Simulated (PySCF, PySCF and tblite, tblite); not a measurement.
# C5H5BrOS: a path driven as rotation about a bond, and NMR exchange

How fast is rotation about a bond in C5H5BrOS (`COc1cc(Br)cs1`), and when do the exchanging lines merge?

Computed with tblite 0.8.0 (tight binding) and PySCF 2.14.0 (DFT, with response routines of our own); each step states its level. Atoms count from 0 throughout.

### 1 The starting structure

13 atoms, charge 0, multiplicity 1; geometry from: force field or distance geometry start.

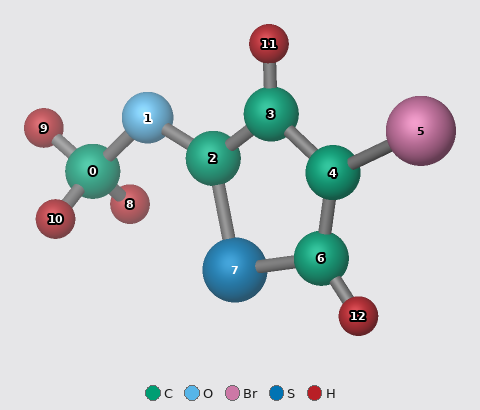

The starting geometry (carbon teal, oxygen blue, bromine pink, sulfur blue, hydrogen red), atoms numbered.

### 2 GFN2-xTB relaxation, start minimum

The job: settings as JSON, then the geometry in Å.

```
{"job": {"xc": "GFN2-xTB", "basis": "xTB", "kind": "relax"}, "charge": 0, "multiplicity": 1}
C     -2.492400    -0.168000     0.319900
O     -1.491400    -0.034400    -0.676700
C     -0.198400     0.002500    -0.259900
C      0.874500     0.134300    -1.125100
C      2.111200     0.148200    -0.423400
Br     3.752100     0.305800    -1.340700
C      1.976900     0.051400     0.924300
S      0.337000    -0.071600     1.377000
H     -2.395500    -1.107700     0.875600
H     -3.471200    -0.185800    -0.188800
H     -2.506100     0.693000     0.997100
H      0.753100     0.191100    -2.189000
H      2.745800     0.041700     1.692100
```

The run is started by

```
$ OMP_NUM_THREADS=1 python ens_run.py task.json out
```

One launch serves the whole session.

Standard output:

```text
step      E/eV     max force
  0    -670.13318    1.181
  1    -670.16882    0.463
  2    -670.17643    0.271
  3    -670.18206    0.220
  4    -670.19106    0.169
  5    -670.19354    0.128
  6    -670.19489    0.075
  7    -670.19549    0.066
  8    -670.19610    0.060
  9    -670.19658    0.061
 10    -670.19702    0.052
 11    -670.19745    0.052
 12    -670.19803    0.069
 13    -670.19887    0.084
 14    -670.19982    0.066
 15    -670.20044    0.056
 16    -670.20072    0.051
 17    -670.20088    0.045
 18    -670.20102    0.043
 19    -670.20119    0.045
 20    -670.20133    0.039
 21    -670.20145    0.024
 22    -670.20152    0.020
 23    -670.20156    0.013
 24    -670.20158    0.010
 25    -670.20159    0.006
 26    -670.20159    0.004
 27    -670.20159    0.003
```

Relaxing gained 0.068 eV and moved the atoms by 0.05 Å on average (rms).

### 3 Relaxed scan, rotation

The job: settings as JSON, then the geometry in Å.

```
{"job": {"xc": "GFN2-xTB", "basis": "xTB", "coordinate": [["t", [3, 2, 1, 0], 0.5], ["t", [7, 2, 1, 0], 0.5]], "kind": "drive"}, "charge": 0, "multiplicity": 1}
C     -2.466365    -0.165082     0.329743
O     -1.498775    -0.037558    -0.687186
C     -0.216949     0.009582    -0.304976
C      0.851716     0.127579    -1.141618
C      2.070603     0.148302    -0.424967
Br     3.746951     0.301665    -1.281905
C      1.936878     0.048914     0.919721
S      0.276635    -0.076355     1.366680
H     -2.320974    -1.090461     0.896499
H     -3.431088    -0.187083    -0.172255
H     -2.425283     0.684025     1.019678
H      0.774318     0.196089    -2.209499
H      2.697945     0.040869     1.672357
```

Standard output:

```text
point  coordinate     E/eV
  0    104.700     -670.19004
  1    119.500     -670.15970
  2    134.500     -670.12435
  3    149.600     -670.09053
  4    164.600     -670.05778
  5    179.700     -670.03981
  6    194.900     -670.03254
  7    210.000     -670.04085
  8    225.200     -670.06950
  9    240.200     -670.10960
 10    255.000     -670.13938
 11    269.900     -670.15083
```

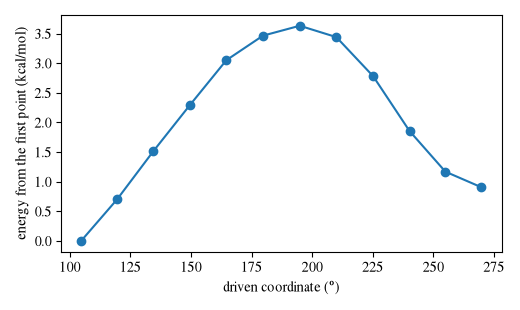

Energy along the scan.

### 4 Nudged elastic band, leg 1

Changed since step 3:

```diff
@@ -1,2 +1,2 @@
-{"job": {"xc": "GFN2-xTB", "basis": "xTB", "coordinate": [["t", [3, 2, 1, 0], 0.5], ["t", [7, 2, 1, 0], 0.5]], "kind": "drive"}, "charge": 0, "multiplicity": 1}
+{"job": {"xc": "GFN2-xTB", "basis": "xTB", "kind": "neb"}, "charge": 0, "multiplicity": 1}
 C     -2.466365    -0.165082     0.329743
```

Standard output:

```text
image   E - E0 / eV
  0       0.0000
  1       0.0602
  2       0.1136
  3       0.1637
  4       0.1547
  5       0.0959
  6       0.0500
```

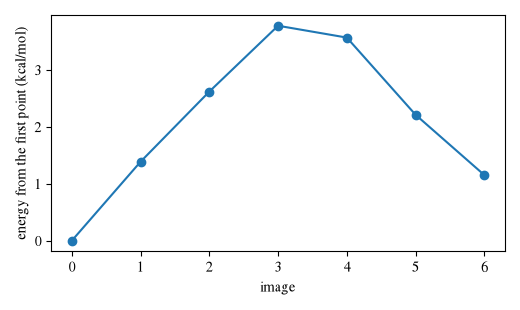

Energy along the band.

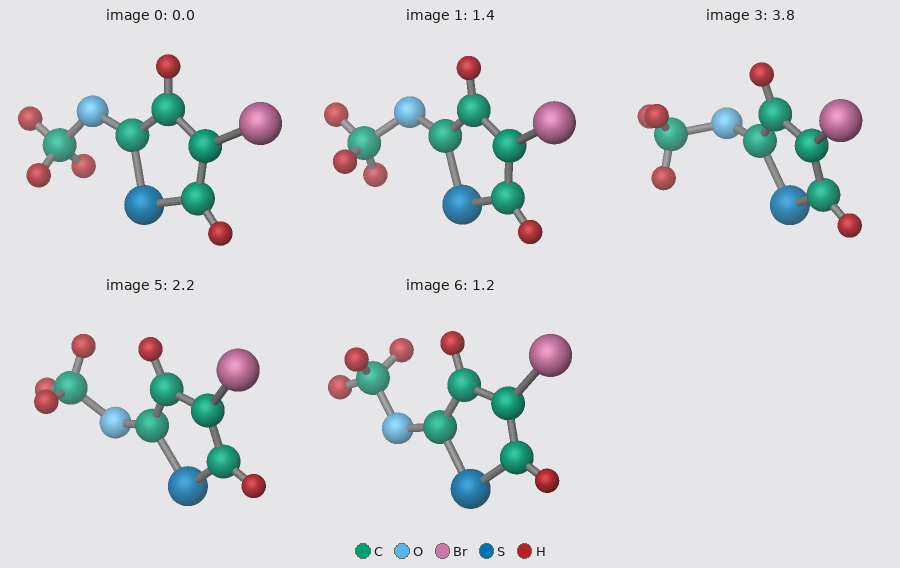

Images along the band, with energies in kcal/mol.

### 5 Saddle search, leg 1

The job: settings as JSON, then the geometry in Å.

```
{"job": {"xc": "GFN2-xTB", "basis": "xTB", "kind": "saddle"}, "charge": 0, "multiplicity": 1}
C     -2.411403     0.047774     0.129121
O     -1.448932    -0.906778    -0.295860
C     -0.166715    -0.556208    -0.075331
C      0.660917     0.152697    -0.887011
C      1.951252     0.295055    -0.326995
Br     3.343849     1.225940    -1.199960
C      2.094904    -0.287329     0.890342
S      0.637259    -1.037237     1.405401
H     -2.365621     0.187926     1.213259
H     -3.379873    -0.359245    -0.150901
H     -2.255958     1.009975    -0.368433
H      0.373100     0.546262    -1.844881
H      2.967224    -0.318831     1.511251
```

Standard output:

```text
step      E/eV     max force
  0    -670.03786   0.0302
  1    -670.03456   0.1074
  2    -670.03676   0.0290
  3    -670.03526   0.0554
  4    -670.03396   0.0892
  5    -670.03359   0.0940
  6    -670.03396   0.0010
lowest wavenumbers (cm-1): -63.0 113.5 139.6 184.6 210.1 284.6
```

Point group C1; 1 imaginary mode, 63i cm⁻¹, carried by C0, O1, H8, H10. Steps downhill from it reached both ends.

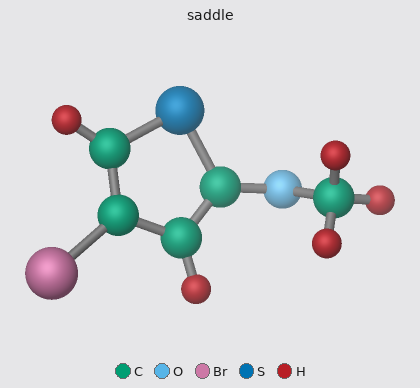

The saddle point.

### 6 Shieldings, start: PBE/pcSseg-1

The job: settings as JSON, then the geometry in Å.

```
{"job": {"kind": "nmr", "xc": "PBE", "basis": "pcSseg-1", "pop": false}, "charge": 0, "multiplicity": 1}
C     -2.466365    -0.165082     0.329743
O     -1.498775    -0.037558    -0.687186
C     -0.216949     0.009582    -0.304976
C      0.851716     0.127579    -1.141618
C      2.070603     0.148302    -0.424967
Br     3.746951     0.301665    -1.281905
C      1.936878     0.048914     0.919721
S      0.276635    -0.076355     1.366680
H     -2.320974    -1.090461     0.896499
H     -3.431088    -0.187083    -0.172255
H     -2.425283     0.684025     1.019678
H      0.774318     0.196089    -2.209499
H      2.697945     0.040869     1.672357
```

Standard output:

```text
coarse grid: 57088 points
cycle   1  E = -3239.7830703224  dE =  8.663e-02  |g| = 1.061e+00  |ddm| = 3.925e+00
cycle   2  E = -3239.5287091558  dE =  2.544e-01  |g| = 1.357e+00  |ddm| = 1.842e+00
cycle   3  E = -3239.8362635741  dE = -3.076e-01  |g| = 4.818e-01  |ddm| = 1.717e+00
cycle   4  E = -3239.8843769031  dE = -4.811e-02  |g| = 1.507e-01  |ddm| = 5.621e-01
cycle   5  E = -3239.8888641420  dE = -4.487e-03  |g| = 7.241e-02  |ddm| = 2.133e-01
cycle   6  E = -3239.8900357937  dE = -1.172e-03  |g| = 2.116e-02  |ddm| = 7.764e-02
cycle   7  E = -3239.8901368270  dE = -1.010e-04  |g| = 4.857e-03  |ddm| = 2.642e-02
cycle   8  E = -3239.8901417483  dE = -4.921e-06  |g| = 1.910e-03  |ddm| = 5.968e-03
final grid: 118928 points
cycle   9  E = -3239.8901400611  dE =  2.278e-06  |g| = 3.597e-03  |ddm| = 5.910e-03
cycle  10  E = -3239.8901299380  dE =  1.012e-05  |g| = 7.321e-03  |ddm| = 1.068e-02
cycle  11  E = -3239.8901429231  dE = -1.299e-05  |g| = 1.264e-03  |ddm| = 7.443e-03
cycle  12  E = -3239.8901433131  dE = -3.900e-07  |g| = 1.559e-04  |ddm| = 1.311e-03
cycle  13  E = -3239.8901433198  dE = -6.727e-09  |g| = 3.640e-05  |ddm| = 2.096e-04
cycle  14  E = -3239.8901433201  dE = -2.442e-10  |g| = 1.455e-05  |ddm| = 4.482e-05
converged SCF energy = -3239.8901433201

GIAO shielding tensors (ppm)
atom      isotropic    diamagn.    paramagn.     s11        s22        s33       span
  0 C      121.435     245.852    -124.418     91.426     93.234    179.643     88.217
  1 O      210.802     394.685    -183.884     85.694    262.280    284.432    198.738
  2 C       12.277     258.576    -246.298    -37.837     11.972     62.697    100.534
  3 C       73.080     248.224    -175.145     19.936     69.551    129.752    109.815
  4 C       53.673     255.617    -201.945    -17.986     72.955    106.049    124.034
  5 Br    1994.187    3120.419   -1126.232   1372.365   1698.856   2911.341   1538.976
  6 C       73.000     257.460    -184.459     -1.624     93.319    127.305    128.930
  7 S      298.461    1057.435    -758.974    197.216    309.928    388.240    191.024
  8 H       27.846      29.012      -1.167     24.505     25.620     33.412      8.907
  9 H       27.291      27.374      -0.083     23.026     25.511     33.336     10.309
 10 H       27.843      29.007      -1.165     24.499     25.617     33.412      8.913
 11 H       25.369      31.162      -5.793     20.748     26.556     28.803      8.056
 12 H       25.609      31.294      -5.685     21.021     27.176     28.631      7.611
```

Wall time 55 s (1 thread of Intel Xeon Platinum 8375C at 2.90GHz, shared host); peak memory 0.74 GiB.

In short: HOMO -5.24 eV, LUMO -1.13 eV; dipole 2.90 D.

### 7 Shieldings, saddle of leg 1: PBE/pcSseg-1

The job: settings as JSON, then the geometry in Å.

```
{"job": {"kind": "nmr", "xc": "PBE", "basis": "pcSseg-1", "pop": false}, "charge": 0, "multiplicity": 1}
C     -2.410527     0.061244     0.086258
O     -1.446912    -0.944907    -0.193107
C     -0.161436    -0.578381    -0.018127
C      0.628541     0.178911    -0.825314
C      1.936904     0.308918    -0.305568
Br     3.290852     1.284138    -1.191603
C      2.131210    -0.329704     0.875701
S      0.698575    -1.115610     1.407910
H     -2.374066     0.351190     1.140857
H     -3.377043    -0.382900    -0.139536
H     -2.252080     0.944228    -0.538894
H      0.306822     0.609780    -1.755687
H      3.029160    -0.386906     1.457108
```

Standard output:

```text
coarse grid: 57088 points
cycle   1  E = -3239.7829291425  dE =  5.233e-02  |g| = 1.060e+00  |ddm| = 3.905e+00
cycle   2  E = -3239.5392650416  dE =  2.437e-01  |g| = 1.350e+00  |ddm| = 2.084e+00
cycle   3  E = -3239.8375837668  dE = -2.983e-01  |g| = 4.709e-01  |ddm| = 1.913e+00
cycle   4  E = -3239.8816666918  dE = -4.408e-02  |g| = 1.557e-01  |ddm| = 5.571e-01
cycle   5  E = -3239.8865768533  dE = -4.910e-03  |g| = 7.874e-02  |ddm| = 2.454e-01
cycle   6  E = -3239.8879878108  dE = -1.411e-03  |g| = 2.032e-02  |ddm| = 8.696e-02
cycle   7  E = -3239.8880738176  dE = -8.601e-05  |g| = 5.686e-03  |ddm| = 2.491e-02
cycle   8  E = -3239.8880787103  dE = -4.893e-06  |g| = 3.604e-03  |ddm| = 8.411e-03
cycle   9  E = -3239.8880821894  dE = -3.479e-06  |g| = 8.470e-04  |ddm| = 4.515e-03
final grid: 118928 points
cycle  10  E = -3239.8881686673  dE =  9.266e-07  |g| = 2.015e-03  |ddm| = 3.902e-03
cycle  11  E = -3239.8881609662  dE =  7.701e-06  |g| = 5.520e-03  |ddm| = 8.542e-03
cycle  12  E = -3239.8881697450  dE = -8.779e-06  |g| = 5.722e-04  |ddm| = 6.446e-03
cycle  13  E = -3239.8881698276  dE = -8.251e-08  |g| = 6.838e-05  |ddm| = 5.481e-04
cycle  14  E = -3239.8881698286  dE = -1.096e-09  |g| = 2.425e-05  |ddm| = 9.320e-05
cycle  15  E = -3239.8881698288  dE = -1.473e-10  |g| = 3.538e-06  |ddm| = 2.734e-05
converged SCF energy = -3239.8881698288

GIAO shielding tensors (ppm)
atom      isotropic    diamagn.    paramagn.     s11        s22        s33       span
  0 C      111.561     245.259    -133.699     74.016     82.091    178.575    104.558
  1 O      248.123     394.984    -146.861    192.728    219.995    331.646    138.918
  2 C        7.480     255.652    -248.172    -45.604      7.436     60.609    106.214
  3 C       62.842     250.972    -188.130     -3.227     58.170    133.584    136.811
  4 C       55.914     255.558    -199.645    -15.923     76.895    106.768    122.691
  5 Br    1990.919    3120.746   -1129.828   1366.055   1692.489   2914.212   1548.156
  6 C       64.347     257.674    -193.326    -13.176     79.617    126.601    139.778
  7 S      262.403    1056.338    -793.934    153.024    240.648    393.538    240.514
  8 H       27.807      29.191      -1.384     24.249     25.750     33.422      9.173
  9 H       27.280      27.819      -0.540     24.008     24.509     33.322      9.314
 10 H       27.750      29.829      -2.079     23.868     26.187     33.196      9.329
 11 H       25.179      31.658      -6.478     21.251     25.090     29.197      7.946
 12 H       25.384      30.858      -5.474     21.052     26.833     28.266      7.215
```

It took 49 s on 1 thread of Intel Xeon Platinum 8375C at 2.90GHz, shared host; peak memory 0.75 GiB.

This run: HOMO -5.61 eV, LUMO -1.47 eV; dipole 2.08 D.

### 8 Shieldings, end: PBE/pcSseg-1

The job: settings as JSON, then the geometry in Å.

```
{"job": {"kind": "nmr", "xc": "PBE", "basis": "pcSseg-1", "pop": false}, "charge": 0, "multiplicity": 1}
C     -2.377282     0.013713    -0.195619
O     -1.473360    -0.785788     0.538376
C     -0.167826    -0.495552     0.397704
C      0.463146     0.454250    -0.344721
C      1.869096     0.383295    -0.176564
Br     3.048914     1.561197    -1.066435
C      2.285929    -0.589807     0.666737
S      0.945863    -1.477046     1.302108
H     -2.302822     1.063914     0.101150
H     -3.368333    -0.366216     0.042436
H     -2.196436    -0.074401    -1.270835
H     -0.015105     1.173787    -0.981921
H      3.285874    -0.841698     0.954031
```

Standard output:

```text
coarse grid: 57088 points
cycle   1  E = -3239.7905384250  dE =  6.314e-02  |g| = 1.049e+00  |ddm| = 3.903e+00
cycle   2  E = -3239.5901164884  dE =  2.004e-01  |g| = 1.269e+00  |ddm| = 1.753e+00
cycle   3  E = -3239.8493107412  dE = -2.592e-01  |g| = 4.392e-01  |ddm| = 1.550e+00
cycle   4  E = -3239.8878513485  dE = -3.854e-02  |g| = 1.240e-01  |ddm| = 4.602e-01
cycle   5  E = -3239.8906661818  dE = -2.815e-03  |g| = 6.435e-02  |ddm| = 1.851e-01
cycle   6  E = -3239.8915827172  dE = -9.165e-04  |g| = 2.225e-02  |ddm| = 7.641e-02
cycle   7  E = -3239.8916897267  dE = -1.070e-04  |g| = 4.890e-03  |ddm| = 2.486e-02
cycle   8  E = -3239.8916941113  dE = -4.385e-06  |g| = 2.389e-03  |ddm| = 6.094e-03
final grid: 118928 points
cycle   9  E = -3239.8917238898  dE =  8.730e-06  |g| = 6.144e-03  |ddm| = 8.688e-03
cycle  10  E = -3239.8916526609  dE =  7.123e-05  |g| = 1.714e-02  |ddm| = 2.335e-02
cycle  11  E = -3239.8917337345  dE = -8.107e-05  |g| = 1.349e-03  |ddm| = 1.792e-02
cycle  12  E = -3239.8917341994  dE = -4.648e-07  |g| = 1.742e-04  |ddm| = 1.567e-03
cycle  13  E = -3239.8917342068  dE = -7.441e-09  |g| = 5.906e-05  |ddm| = 2.467e-04
cycle  14  E = -3239.8917342076  dE = -7.794e-10  |g| = 1.559e-05  |ddm| = 6.950e-05
converged SCF energy = -3239.8917342076

GIAO shielding tensors (ppm)
atom      isotropic    diamagn.    paramagn.     s11        s22        s33       span
  0 C      121.806     245.976    -124.170     90.542     96.576    178.299     87.758
  1 O      213.422     394.921    -181.499    102.713    243.525    294.028    191.315
  2 C        9.915     255.318    -245.403    -40.533      5.803     64.475    105.008
  3 C       78.165     254.051    -175.885     24.964     69.324    140.208    115.244
  4 C       56.631     254.033    -197.401    -13.746     79.610    104.030    117.776
  5 Br    1995.451    3121.020   -1125.570   1370.456   1697.465   2918.431   1547.976
  6 C       70.009     257.099    -187.090    -10.192     94.365    125.852    136.044
  7 S      277.465    1055.652    -778.187    172.638    307.310    352.446    179.809
  8 H       27.816      29.652      -1.836     24.610     25.585     33.252      8.643
  9 H       27.329      27.503      -0.173     23.091     25.637     33.260     10.170
 10 H       27.815      29.653      -1.838     24.600     25.597     33.247      8.646
 11 H       25.859      32.727      -6.868     21.248     26.017     30.312      9.064
 12 H       25.555      30.851      -5.297     21.222     26.550     28.891      7.669
```

Run time: 56 s. Hardware: 1 thread of Intel Xeon Platinum 8375C at 2.90GHz, shared host; peak memory 0.75 GiB.

In short: HOMO -5.25 eV, LUMO -1.17 eV; dipole 2.16 D.

### 9 Kinetics and line shapes

The job: settings as JSON, then the geometry in Å.

```
{"job": {"smiles": "COc1cc(Br)cs1", "charge": 0, "mult": 1, "motion": "rotation", "what": "aryl ether", "atoms": [2, 1], "drives": [{"terms": [["t", [3, 2, 1, 0], 0.5], ["t", [7, 2, 1, 0], 0.5]], "by": 180, "n": 12}], "study": "path", "level": {"kind": "nmr", "xc": "PBE", "basis": "pcSseg-1"}, "fields": [60, 80, 200], "first": 3, "seed": 734, "kind": "path"}, "charge": 0, "multiplicity": 1}
C     -2.466365    -0.165082     0.329743
O     -1.498775    -0.037558    -0.687186
C     -0.216949     0.009582    -0.304976
C      0.851716     0.127579    -1.141618
C      2.070603     0.148302    -0.424967
Br     3.746951     0.301665    -1.281905
C      1.936878     0.048914     0.919721
S      0.276635    -0.076355     1.366680
H     -2.320974    -1.090461     0.896499
H     -3.431088    -0.187083    -0.172255
H     -2.425283     0.684025     1.019678
H      0.774318     0.196089    -2.209499
H      2.697945     0.040869     1.672357
```

Standard output:

```text
stationary points (kcal/mol above the start)
  n  kind          group   xTB      DFT    lowest mode
  0  minimum      Cs       0.00     0.00      70.1
  1  saddle       C1       3.87     1.33     -63.0
  2  minimum      Cs       1.15    -0.92      86.0

GFN2-xTB energies: T/K, barrier G, reaction G (kcal/mol), k forward, k back (1/s)
 150.00     3.68     1.21   2.71e+07   1.56e+09
 200.00     3.74     1.20   6.76e+08   1.37e+10
 250.00     3.82     1.19   4.73e+09   5.16e+10
 298.15     3.91     1.18   1.68e+10   1.22e+11
 350.00     4.02     1.16   4.48e+10   2.39e+11
 400.00     4.14     1.15   9.12e+10   3.89e+11
 500.00     4.40     1.13   2.49e+11   7.76e+11

PBE/pcSseg-1 + D3(BJ) energies: T/K, barrier G, reaction G (kcal/mol), k forward, k back (1/s)
 150.00     1.15    -0.86   1.33e+11   7.38e+09
 200.00     1.21    -0.87   3.97e+11   4.41e+10
 250.00     1.29    -0.88   7.76e+11   1.31e+11
 298.15     1.38    -0.89   1.21e+12   2.68e+11
 350.00     1.49    -0.91   1.71e+12   4.66e+11
 400.00     1.61    -0.92   2.21e+12   6.97e+11
 500.00     1.87    -0.94   3.19e+12   1.24e+12
```

Barriers by level (kcal/mol; entropies in cal/(mol K)). Zero-point and thermal terms come from xTB in every row. ΔG‡ leaves symmetry out; the rate counts equivalent paths (a factor of 2); effective ΔG‡, where given, is the barrier that would give that rate by Eyring's equation alone:

| level | ΔE‡ | with zero-point | ΔH‡ | ΔS‡ | ΔG‡ (298 K) | ΔE of reaction | k at 298 K (1/s) | effective ΔG‡ |
| --- | --- | --- | --- | --- | --- | --- | --- | --- |
| GFN2-xTB | 3.87 | 3.60 | 3.17 | -2.5 | 3.91 | 1.15 | 1.7e+10 | 3.50 |
| PBE/pcSseg-1 + D3(BJ) | 1.33 | 1.07 | 0.63 | -2.5 | 1.38 | -0.92 | 1.2e+12 | 0.97 |

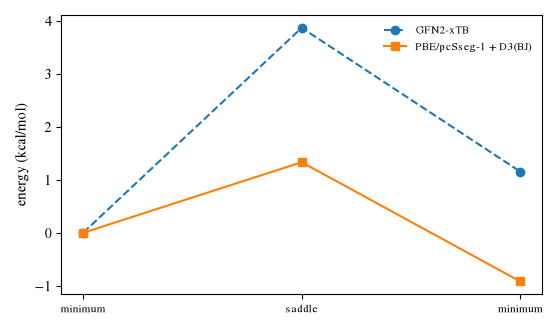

The xTB stationary points, at both levels.

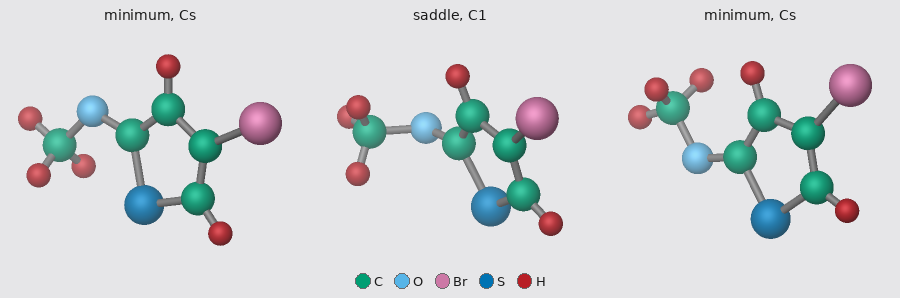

The stationary points in order.

Sites that the driver pairs across this motion, and where their lines would merge (no couplings; faster rotations, inversion at nitrogen or exchange between molecules can average them sooner):

| nucleus | sites: shielding (ppm) | proton frequency (MHz) | spread (Hz) | coalescence (K) | lines at 298 K |
| --- | --- | --- | --- | --- | --- |
| 13C | C3: 73.1; C3 (end): 78.2 | 200 | 256 | below 40 | – |
| 13C | C6: 73.0; C6 (end): 70.0 | 200 | 150 | below 40 | – |
| 13C | C4: 53.7; C4 (end): 56.6 | 200 | 149 | below 40 | – |
| 13C | C2: 12.3; C2 (end): 9.9 | 200 | 119 | below 40 | – |
| 1H | H11: 25.37; H11 (end): 25.86 | 200 | 98 | below 40 | – |
| 17O | O1: 210.8; O1 (end): 213.4 | 200 | 71 | below 40 | – |
| 13C | C0: 121.4; C0 (end): 121.8 | 200 | 19 | below 40 | – |
| 1H | H12: 25.61; H12 (end): 25.55 | 200 | 11 | below 40 | – |

Rows that set an atom against itself at the end compare its shielding in the two forms.

Lines of quadrupolar nuclei are broad, so their coalescence could hardly be seen.

### 10 Results

| quantity | value |
| --- | --- |
| barrier (PBE/pcSseg-1 + D3(BJ)) | ΔE‡ 1.3, ΔG‡(298 K) 1.4 kcal/mol |
| barrier (GFN2-xTB) | ΔE‡ 3.9 kcal/mol |
| rate at 298 K | 1.2e+12 s⁻¹ |
| end of the path | -0.9 kcal/mol from the start |

What this shows: The barrier is 1.3 kcal/mol at the DFT level (xTB: 3.9); with thermal terms and the count of paths the DFT value gives a rate of 1.2e+12 s⁻¹ at 298 K. An error of 1.4 kcal/mol changes that rate tenfold.
